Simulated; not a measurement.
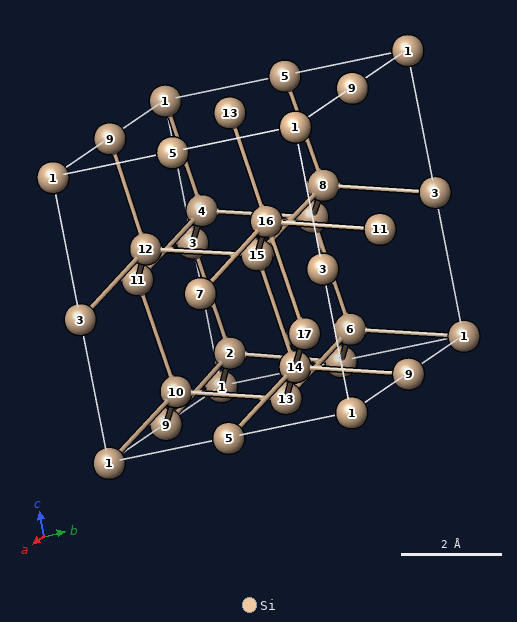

Figure 1. The structure as given in the input (ball-and-stick view of the cell of the calculation, seen slightly off an axis; atoms are numbered from 1 in the order of the input). Near neighbours in the crystal (not all of them lie inside the picture): Si has 4 Si at 2.31 to 2.39 Å; Si has 5 Si at 2.31 to 2.39 Å.

## Molecular dynamics, with input and output: Si (part 1 of 4)

The run: molecular dynamics of Si (defect cell, 17 atoms in the cell). Method and program: DFT PBE, scalar-relativistic, plane waves, PAW, PAW set soft_1, no spin polarisation.

It belongs to a series of runs on one base structure; here: dynamics from the start. Figures and captions count atoms from 1; the log counts them from 0 in places.

**The input**
```yaml
crystal:
  lattice:
    - [0.0, 5.43, 5.43]
    - [5.43, 0.0, 5.43]
    - [5.43, 5.43, 0.0]
  atoms:
    - { symbol: Si, position: [0.00269684, 0.00382523, -0.00305951] }
    - { symbol: Si, position: [0.12457737, 0.12514392, 0.1261022] }
    - { symbol: Si, position: [-6.66e-05, 3.441e-05, 0.49997195] }
    - { symbol: Si, position: [0.12419696, 0.12489327, 0.62467929] }
    - { symbol: Si, position: [0.00330373, 0.49725548, -0.00288057] }
    - { symbol: Si, position: [0.13123014, 0.62338483, 0.12317261] }
    - { symbol: Si, position: [0.002717, 0.49715203, 0.50353573] }
    - { symbol: Si, position: [0.12461714, 0.62616258, 0.62499631] }
    - { symbol: Si, position: [0.49687389, 0.00406008, -0.00287855] }
    - { symbol: Si, position: [0.62245263, 0.13269264, 0.12304225] }
    - { symbol: Si, position: [0.49641485, 0.00380598, 0.50349798] }
    - { symbol: Si, position: [0.62607118, 0.12505682, 0.62486557] }
    - { symbol: Si, position: [0.4998998, 0.50126786, 0.00098597] }
    - { symbol: Si, position: [0.62329913, 0.62389394, 0.12370374] }
    - { symbol: Si, position: [0.49688829, 0.49727568, 0.50381912] }
    - { symbol: Si, position: [0.62247243, 0.62326737, 0.63238117] }
    - { symbol: Si, position: [0.74991211, 0.75128959, 0.25099684] }
basis:
  ecutwfc: 420.0
kpoints:
  mp_grid: { grid: [2, 2, 2] }
hamiltonian:
  xc: pbe
  pseudopotentials: { kind: paw, paw: { folder: soft_1 } }
scf:
  occupations: { method: fermi_dirac, width: 0.02 }
  lower_state_search: "off"
md:
  timestep: 2
  n_steps: 200
  ensemble: nve
  temperature: 1200.0
  initial_velocities: maxwell_boltzmann
  seed: 144814
```

Hardware: 1 thread of Arm Neoverse V2, 24 GiB of memory available, shared host.

Run as:
```bash
dft run input.yaml --threads 1 --pin off --max-ram 3072MiB --backend cpu --events-out ev --progress --plain --runs-dir out
```

**The program's output**
```
Warning: md: disabling space-group detection — thermal motion breaks the input geometry's symmetry, so no spatial operation reduces the k-mesh or symmetrises the density; time reversal is kept, so that k and −k are solved as one point where they differ and the mesh holds both, and exact exchange and, on two spinor components, a DFT+U term hold to it where the run has them: on two components no moment then forms, and a state that bears one, which a typed moment (crystal.atoms[].spin; refused beside efield: under a hybrid functional) reaches, can lie lower, under hf by electronvolts; crystal.symmetry.detect: false (a key that needs symmetry detection or time reversal refuses this as the deck is read) with time_reversal: false beside it drops time reversal too
Engine: dft, aarch64-unknown-linux-gnu
Pseudopotentials: kind: paw
Pseudopotential: Si, paw, valence charge 4, recommended cutoff 420 eV (normal), [file]
Functional definition: PBE
  parameter kappa = 0.804
  parameter beta = 0.06672455060314922
  exchange = pbe_x(kappa = kappa, mu = beta*pi^2/3)
  correlation = pbe_c(beta = beta)
Crystal: 17 atoms, lattice volume = 320.206 Å³
Basis set: ecut = 420 eV, 6231 PW (Γ), exchange–correlation on 108×108×108 points (8 copies of the dense FFT grid, shifted against one another)
Bands: 51, of which v1, the nominal top of the filled ones, is band 34 counted from 1 (33 counted from 0)
Symmetry: 1 space group operations
k-points: 8
Non-local potential: Si, projectors of the file, l = 0: 2, l = 1: 2, l = 2: 1
PAW form: soft (Blöchl's): semilocal exchange-correlation on the pseudo side does not see the compensation charge
PAW one-centre angular grid: Si, 110 points (default); XC on 64 Gauss nodes
Initial density: superposition of atomic densities (chi_scale 0.1, normalization cell)
Initial wavefunctions: pseudopotential atomic-orbital guess
Functional: x = pbe(κ = 0.804, μ = 0.2195149727645171), c = pbe(β = 0.06672455060314922)
SCF iter   1: F=—  HF=-10806.169490 eV  |F-HF|=—  |Δ(HF+E_count)|=         —  Δρ=4.52e-2  dr2=6.38e0  ethr=3.10e-3  ⟨swp⟩=9.1  Hψ=2349  notcnv=0  defer=23
preconditioner: auto → Resta (q_TF=auto, 2.107 Å⁻¹)  ε∞=5.4  [insulator: Δε(μ)=0.161 eV  Ē_g=8.114 eV  σ=0.020 eV  W_gap=0.66  n_scr=58 (ndim 8)  ℏωp=17.1 eV  f_vac=0.000  D(μ)=8.36/eV (n_scr^D=58)  ε∞_Penn≈5.4]
SCF iter   2: F=—  HF=-10805.062411 eV  |F-HF|=—  |Δ(HF+E_count)|=    1.11e0  Δρ=2.61e-2  dr2=2.17e0  ethr=3.10e-3  ⟨swp⟩=1.9  Hψ=491  notcnv=0  defer=40
SCF iter   3: F=—  HF=-10804.544696 eV  |F-HF|=—  |Δ(HF+E_count)|=   5.18e-1  Δρ=2.34e-3  dr2=2.08e-2  ethr=3.10e-3  ⟨swp⟩=3.0  Hψ=668  notcnv=0  defer=40
SCF iter   4: F=—  HF=-10804.559898 eV  |F-HF|=—  |Δ(HF+E_count)|=   1.52e-2  Δρ=7.28e-4  dr2=2.44e-3  ethr=3.05e-5  ⟨swp⟩=2.9  Hψ=566  notcnv=0  defer=73
SCF iter   5: F=—  HF=-10804.562531 eV  |F-HF|=—  |Δ(HF+E_count)|=   2.63e-3  Δρ=1.26e-4  dr2=1.43e-4  ethr=3.59e-6  ⟨swp⟩=2.0  Hψ=650  notcnv=0  defer=73
SCF iter   6: F=—  HF=-10804.562590 eV  |F-HF|=—  |Δ(HF+E_count)|=   5.92e-5  Δρ=3.73e-5  dr2=1.09e-5  ethr=2.10e-7  ⟨swp⟩=2.0  Hψ=524  notcnv=0  defer=73
SCF iter   7: F=—  HF=-10804.562489 eV  |F-HF|=—  |Δ(HF+E_count)|=   1.01e-4  Δρ=7.99e-6  dr2=3.83e-7  ethr=1.60e-8  ⟨swp⟩=2.0  Hψ=559  notcnv=0  defer=73
SCF iter   8: F=—  HF=-10804.562490 eV  |F-HF|=—  |Δ(HF+E_count)|=   3.53e-7  Δρ=2.15e-6  dr2=2.33e-8  ethr=5.63e-10  ⟨swp⟩=2.0  Hψ=604  notcnv=0  defer=73
SCF iter   9: F=-10804.562490 eV  HF=-10804.562490 eV  |F-HF|=8.00e-11  |Δ(HF+E_count)|=   2.11e-8  Δρ=5.85e-7  dr2=2.60e-9  ethr=2.50e-11  ⟨swp⟩=4.9  Hψ=1271  notcnv=0
SCF 1 converged in 9 iterations: F = -10804.562490 eV  dr2 = 2.60e-9
  greatest PAW one-centre occupation: 0.713 electrons in one spin orbital (limit 2), on the Si atom at site 16 (counted from 0), in its partial waves of l = 0
md step     0: t =     0.00 fs  T =  1200.0 K  F+E_penalty+E_count = -10804.56248958 eV  E_kin = 2.481792 eV  conserved = -10802.08069760 eV  (9 SCF iters)
Initial density: handed on by an earlier stage of this run
Initial wavefunctions: those handed on with the density
iter 1 solved again at ethr=1.63e-5 eV; its pass at ethr=3.10e-3 eV (dr2=1.11e-2 eV) is discarded
SCF iter   1: F=—  HF=-10804.518594 eV  |F-HF|=—  |Δ(HF+E_count)|=         —  Δρ=1.88e-3  dr2=1.48e-2  ethr=1.63e-5  ⟨swp⟩=8.6  Hψ=2541  notcnv=0  defer=4
eigensolver tolerance schedule calibrated: the retry pair's looser diagonalisation under-reported the residual by θ = 0.25 (0.11/decade); ethr = c·dr2/N_el runs at the constant in force after the calibration composes with the one it found (an armed cap, an earlier calibration), c = 8.2e-2
preconditioner: auto → Resta (q_TF=auto, 2.107 Å⁻¹)  ε∞=5.6  [insulator: Δε(μ)=0.228 eV  Ē_g=7.974 eV  σ=0.020 eV  W_gap=0.68  n_scr=58 (ndim 8)  ℏωp=17.1 eV  f_vac=0.000  D(μ)=8.85/eV (n_scr^D=58)  ε∞_Penn≈5.6]
SCF iter   2: F=—  HF=-10804.515557 eV  |F-HF|=—  |Δ(HF+E_count)|=   3.04e-3  Δρ=9.59e-4  dr2=2.81e-3  ethr=1.63e-5  ⟨swp⟩=2.9  Hψ=584  notcnv=0  defer=3
SCF iter   3: F=—  HF=-10804.515032 eV  |F-HF|=—  |Δ(HF+E_count)|=   5.25e-4  Δρ=1.58e-4  dr2=5.54e-5  ethr=3.37e-6  ⟨swp⟩=3.0  Hψ=705  notcnv=0  defer=2
SCF iter   4: F=—  HF=-10804.514968 eV  |F-HF|=—  |Δ(HF+E_count)|=   6.35e-5  Δρ=2.88e-5  dr2=3.52e-6  ethr=6.64e-8  ⟨swp⟩=2.2  Hψ=669  notcnv=0  defer=2
SCF iter   5: F=—  HF=-10804.514936 eV  |F-HF|=—  |Δ(HF+E_count)|=   3.22e-5  Δρ=5.96e-6  dr2=2.85e-7  ethr=4.22e-9  ⟨swp⟩=2.8  Hψ=659  notcnv=0  defer=2
SCF iter   6: F=—  HF=-10804.514936 eV  |F-HF|=—  |Δ(HF+E_count)|=   4.34e-8  Δρ=2.18e-6  dr2=2.11e-8  ethr=3.42e-10  ⟨swp⟩=2.1  Hψ=550  notcnv=0  defer=2
SCF iter   7: F=-10804.514936 eV  HF=-10804.514936 eV  |F-HF|=4.62e-10  |Δ(HF+E_count)|=   1.83e-8  Δρ=4.35e-7  dr2=1.08e-9  ethr=2.04e-11  ⟨swp⟩=4.1  Hψ=1265  notcnv=0
SCF 2 converged in 7 iterations: F = -10804.514936 eV  dr2 = 1.08e-9
  greatest PAW one-centre occupation: 0.712 electrons in one spin orbital (limit 2), on the Si atom at site 16 (counted from 0), in its partial waves of l = 0
md step     1: t =     2.00 fs  T =  1177.2 K  F+E_penalty+E_count = -10804.51493608 eV  E_kin = 2.434636 eV  conserved = -10802.08029985 eV  (7 SCF iters)
[... from here on the SCF iterations and repeated set-up lines of each step are left out, up to the last step ...]
SCF 3 converged in 7 iterations: F = -10804.374291 eV  dr2 = 1.92e-9
md step     2: t =     4.00 fs  T =  1109.7 K  F+E_penalty+E_count = -10804.37429075 eV  E_kin = 2.295051 eV  conserved = -10802.07923938 eV  (7 SCF iters)
md step     3: t =     6.00 fs  T =  1005.5 K  F+E_penalty+E_count = -10804.15726326 eV  E_kin = 2.079626 eV  conserved = -10802.07763728 eV  (7 SCF iters)
md step     4: t =     8.00 fs  T =   877.0 K  F+E_penalty+E_count = -10803.88937210 eV  E_kin = 1.813733 eV  conserved = -10802.07563869 eV  (7 SCF iters)
md step     5: t =    10.00 fs  T =   739.3 K  F+E_penalty+E_count = -10803.60245552 eV  E_kin = 1.528997 eV  conserved = -10802.07345815 eV  (5 SCF iters)
md step     6: t =    12.00 fs  T =   609.0 K  F+E_penalty+E_count = -10803.33101104 eV  E_kin = 1.259593 eV  conserved = -10802.07141849 eV  (4 SCF iters)
md step     7: t =    14.00 fs  T =   501.5 K  F+E_penalty+E_count = -10803.10712666 eV  E_kin = 1.037255 eV  conserved = -10802.06987136 eV  (4 SCF iters)
md step     8: t =    16.00 fs  T =   428.4 K  F+E_penalty+E_count = -10802.95508902 eV  E_kin = 0.886009 eV  conserved = -10802.06907990 eV  (4 SCF iters)
md step     9: t =    18.00 fs  T =   395.6 K  F+E_penalty+E_count = -10802.88733826 eV  E_kin = 0.818204 eV  conserved = -10802.06913461 eV  (3 SCF iters)
md step    10: t =    20.00 fs  T =   402.8 K  F+E_penalty+E_count = -10802.90304381 eV  E_kin = 0.833111 eV  conserved = -10802.06993293 eV  (6 SCF iters)
md step    11: t =    22.00 fs  T =   444.1 K  F+E_penalty+E_count = -10802.98960761 eV  E_kin = 0.918378 eV  conserved = -10802.07123007 eV  (4 SCF iters)
md step    12: t =    24.00 fs  T =   509.5 K  F+E_penalty+E_count = -10803.12638066 eV  E_kin = 1.053655 eV  conserved = -10802.07272531 eV  (4 SCF iters)
md step    13: t =    26.00 fs  T =   587.6 K  F+E_penalty+E_count = -10803.28929524 eV  E_kin = 1.215153 eV  conserved = -10802.07414200 eV  (3 SCF iters)
md step    14: t =    28.00 fs  T =   667.2 K  F+E_penalty+E_count = -10803.45516330 eV  E_kin = 1.379884 eV  conserved = -10802.07527969 eV  (4 SCF iters)
md step    15: t =    30.00 fs  T =   739.2 K  F+E_penalty+E_count = -10803.60486643 eV  E_kin = 1.528835 eV  conserved = -10802.07603128 eV  (4 SCF iters)
md step    16: t =    32.00 fs  T =   797.2 K  F+E_penalty+E_count = -10803.72512140 eV  E_kin = 1.648743 eV  conserved = -10802.07637822 eV  (4 SCF iters)
md step    17: t =    34.00 fs  T =   837.6 K  F+E_penalty+E_count = -10803.80879311 eV  E_kin = 1.732370 eV  conserved = -10802.07642262 eV  (4 SCF iters)
md step    18: t =    36.00 fs  T =   859.3 K  F+E_penalty+E_count = -10803.85355936 eV  E_kin = 1.777206 eV  conserved = -10802.07635342 eV  (5 SCF iters)
md step    19: t =    38.00 fs  T =   862.2 K  F+E_penalty+E_count = -10803.85954630 eV  E_kin = 1.783267 eV  conserved = -10802.07627908 eV  (5 SCF iters)
md step    20: t =    40.00 fs  T =   847.0 K  F+E_penalty+E_count = -10803.82786334 eV  E_kin = 1.751719 eV  conserved = -10802.07614406 eV  (7 SCF iters)
md step    21: t =    42.00 fs  T =   814.8 K  F+E_penalty+E_count = -10803.76101605 eV  E_kin = 1.685177 eV  conserved = -10802.07583881 eV  (5 SCF iters)
md step    22: t =    44.00 fs  T =   768.1 K  F+E_penalty+E_count = -10803.66399638 eV  E_kin = 1.588654 eV  conserved = -10802.07534250 eV  (5 SCF iters)
md step    23: t =    46.00 fs  T =   710.5 K  F+E_penalty+E_count = -10803.54430055 eV  E_kin = 1.469489 eV  conserved = -10802.07481145 eV  (4 SCF iters)
md step    24: t =    48.00 fs  T =   646.0 K  F+E_penalty+E_count = -10803.41032849 eV  E_kin = 1.336025 eV  conserved = -10802.07430397 eV  (5 SCF iters)
md step    25: t =    50.00 fs  T =   578.8 K  F+E_penalty+E_count = -10803.27071169 eV  E_kin = 1.196976 eV  conserved = -10802.07373603 eV  (5 SCF iters)
md step    26: t =    52.00 fs  T =   513.5 K  F+E_penalty+E_count = -10803.13510933 eV  E_kin = 1.062036 eV  conserved = -10802.07307290 eV  (5 SCF iters)
md step    27: t =    54.00 fs  T =   455.5 K  F+E_penalty+E_count = -10803.01444387 eV  E_kin = 0.942066 eV  conserved = -10802.07237771 eV  (4 SCF iters)
md step    28: t =    56.00 fs  T =   410.1 K  F+E_penalty+E_count = -10802.91989147 eV  E_kin = 0.848122 eV  conserved = -10802.07176948 eV  (4 SCF iters)
md step    29: t =    58.00 fs  T =   381.8 K  F+E_penalty+E_count = -10802.86107272 eV  E_kin = 0.789694 eV  conserved = -10802.07137863 eV  (4 SCF iters)
md step    30: t =    60.00 fs  T =   373.6 K  F+E_penalty+E_count = -10802.84407595 eV  E_kin = 0.772765 eV  conserved = -10802.07131120 eV  (6 SCF iters)
md step    31: t =    62.00 fs  T =   386.0 K  F+E_penalty+E_count = -10802.86988702 eV  E_kin = 0.798272 eV  conserved = -10802.07161524 eV  (4 SCF iters)
md step    32: t =    64.00 fs  T =   416.5 K  F+E_penalty+E_count = -10802.93368169 eV  E_kin = 0.861414 eV  conserved = -10802.07226763 eV  (3 SCF iters)
md step    33: t =    66.00 fs  T =   460.3 K  F+E_penalty+E_count = -10803.02520773 eV  E_kin = 0.952026 eV  conserved = -10802.07318200 eV  (4 SCF iters)
md step    34: t =    68.00 fs  T =   510.6 K  F+E_penalty+E_count = -10803.13019306 eV  E_kin = 1.055968 eV  conserved = -10802.07422462 eV  (3 SCF iters)
md step    35: t =    70.00 fs  T =   559.5 K  F+E_penalty+E_count = -10803.23245895 eV  E_kin = 1.157214 eV  conserved = -10802.07524483 eV  (3 SCF iters)
md step    36: t =    72.00 fs  T =   599.7 K  F+E_penalty+E_count = -10803.31629988 eV  E_kin = 1.240200 eV  conserved = -10802.07610037 eV  (3 SCF iters)
md step    37: t =    74.00 fs  T =   624.8 K  F+E_penalty+E_count = -10803.36876874 eV  E_kin = 1.292105 eV  conserved = -10802.07666383 eV  (4 SCF iters)
md step    38: t =    76.00 fs  T =   630.9 K  F+E_penalty+E_count = -10803.38168445 eV  E_kin = 1.304856 eV  conserved = -10802.07682805 eV  (3 SCF iters)
md step    39: t =    78.00 fs  T =   617.3 K  F+E_penalty+E_count = -10803.35324287 eV  E_kin = 1.276715 eV  conserved = -10802.07652769 eV  (4 SCF iters)
md step    40: t =    80.00 fs  T =   586.6 K  F+E_penalty+E_count = -10803.28891994 eV  E_kin = 1.213140 eV  conserved = -10802.07577960 eV  (7 SCF iters)
md step    41: t =    82.00 fs  T =   544.6 K  F+E_penalty+E_count = -10803.20109039 eV  E_kin = 1.126375 eV  conserved = -10802.07471492 eV  (4 SCF iters)
md step    42: t =    84.00 fs  T =   499.6 K  F+E_penalty+E_count = -10803.10689309 eV  E_kin = 1.033318 eV  conserved = -10802.07357470 eV  (4 SCF iters)
md step    43: t =    86.00 fs  T =   460.2 K  F+E_penalty+E_count = -10803.02445417 eV  E_kin = 0.951795 eV  conserved = -10802.07265928 eV  (4 SCF iters)
md step    44: t =    88.00 fs  T =   433.3 K  F+E_penalty+E_count = -10802.96827960 eV  E_kin = 0.896057 eV  conserved = -10802.07222277 eV  (4 SCF iters)
md step    45: t =    90.00 fs  T =   422.1 K  F+E_penalty+E_count = -10802.94541309 eV  E_kin = 0.873062 eV  conserved = -10802.07235126 eV  (4 SCF iters)
md step    46: t =    92.00 fs  T =   426.1 K  F+E_penalty+E_count = -10802.95412297 eV  E_kin = 0.881199 eV  conserved = -10802.07292417 eV  (4 SCF iters)
md step    47: t =    94.00 fs  T =   441.0 K  F+E_penalty+E_count = -10802.98565003 eV  E_kin = 0.911957 eV  conserved = -10802.07369323 eV  (4 SCF iters)
md step    48: t =    96.00 fs  T =   461.0 K  F+E_penalty+E_count = -10803.02790577 eV  E_kin = 0.953507 eV  conserved = -10802.07439849 eV  (4 SCF iters)
md step    49: t =    98.00 fs  T =   480.8 K  F+E_penalty+E_count = -10803.06934880 eV  E_kin = 0.994474 eV  conserved = -10802.07487488 eV  (4 SCF iters)
md step    50: t =   100.00 fs  T =   496.3 K  F+E_penalty+E_count = -10803.10149064 eV  E_kin = 1.026382 eV  conserved = -10802.07510831 eV  (7 SCF iters)
md step    51: t =   102.00 fs  T =   504.9 K  F+E_penalty+E_count = -10803.11934580 eV  E_kin = 1.044164 eV  conserved = -10802.07518168 eV  (4 SCF iters)
md step    52: t =   104.00 fs  T =   505.4 K  F+E_penalty+E_count = -10803.12048492 eV  E_kin = 1.045306 eV  conserved = -10802.07517901 eV  (4 SCF iters)
```

Cost: the PBE dynamics run behind this (17 atoms in its input) took 12 min of wall time on one thread of Arm Neoverse V2. The machine was shared, and the program was a development build.
